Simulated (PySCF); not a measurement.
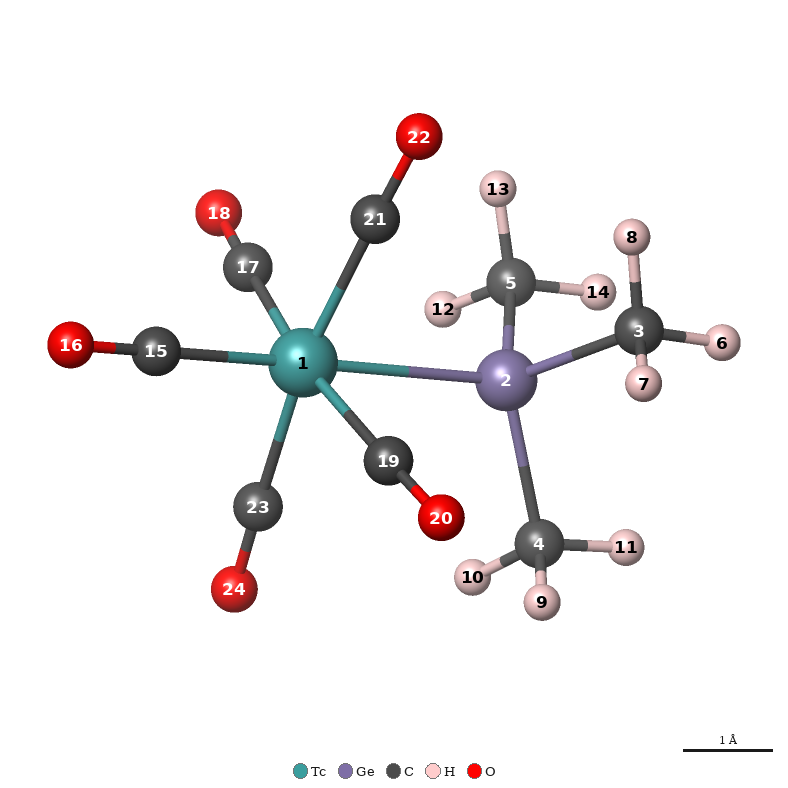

Charge 0, singlet. The geometry was computed by an optimisation with PBE0-D3(BJ)/def2-SVP. No frequency run is at hand to confirm it as a minimum.

List the bonds and their lengths. Leave out bonds to hydrogen.

```tsv
bond	length (Å)
Tc1–Ge2	2.653
Tc1–C15	1.957
Tc1–C17	1.978
Tc1–C19	1.977
Tc1–C21	1.979
Tc1–C23	1.978
Ge2–C3	1.968
Ge2–C4	1.967
Ge2–C5	1.966
C15–O16	1.143
C17–O18	1.141
C19–O20	1.142
C21–O22	1.141
C23–O24	1.141
```

A run of the PBE0-D3(BJ)/def2-SVP geometry optimisation behind this (24 atoms in its input) needed 6.3 min of wall time on 2 threads of Intel Xeon 6975P-C, with a peak memory of 2.7 GiB. The host was shared with other jobs.
